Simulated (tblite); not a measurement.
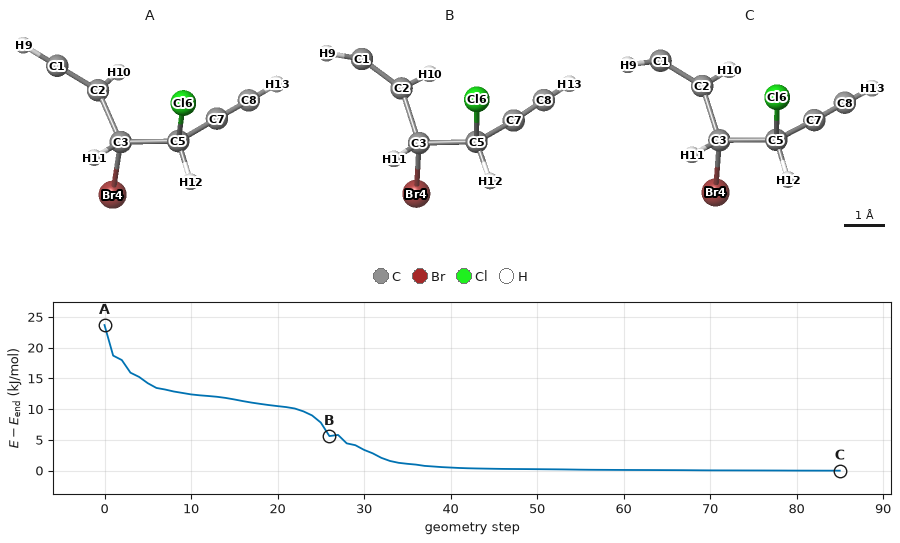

Frames of a relaxation of C6H5BrCl (multiplicity 2), marked on the history of the run. Style: ball-and-stick. Shown from a free direction.

The calculation used GFN2-xTB geometry optimisation, gas phase in tblite 0.8.0. 

Q: Describe the path.

A: After 85 geometry steps the energy has fallen by 23.7 kJ/mol. H9 moves most after the best rigid fit: 0.54 Å. Largest moves by element: H 0.54 Å, Cl 0.22 Å, C 0.17 Å, Br 0.10 Å. Near-neighbour distances that change, for instance: C5–C7 1.482 → 1.441 Å, C5–Cl6 1.787 → 1.813 Å, C3–H11 1.101 → 1.091 Å, C7–C8 1.204 → 1.197 Å. Bond angles that change, for instance: C2–C1–H9 179.3° → 141.1°, C2–C3–C5 117.3° → 112.1°, C3–C2–H10 117.4° → 113.0°. Cost: 0.67 s on 1 thread of Arm Neoverse V1 (shared host). From step 0 to 26: H10 moves most (0.31 Å), energy −18.1 kJ/mol. From step 26 to 85: H9 moves most (0.31 Å), energy −5.63 kJ/mol.

| step | E − E(0), kJ/mol |
| --- | --- |
| 0 | 0.00 |
| 1 | -4.97 |
| 2 | -5.69 |
| 3 | -7.75 |
| 4 | -8.44 |
| 5 | -9.46 |
| 6 | -10.23 |
| 7 | -10.49 |
| 8 | -10.81 |
| 9 | -11.04 |
| 10 | -11.28 |
| 14 | -11.86 |
| 18 | -12.82 |
| 22 | -13.58 |
| 26 | -18.06 |
| 30 | -20.30 |
| 34 | -22.41 |
| 38 | -23.01 |
| 42 | -23.30 |
| 46 | -23.40 |
| 49 | -23.44 |
| 53 | -23.49 |
| 57 | -23.55 |
| 61 | -23.58 |
| 65 | -23.60 |
| 69 | -23.63 |
| 73 | -23.65 |
| 77 | -23.66 |
| 81 | -23.68 |
| 85 | -23.69 |
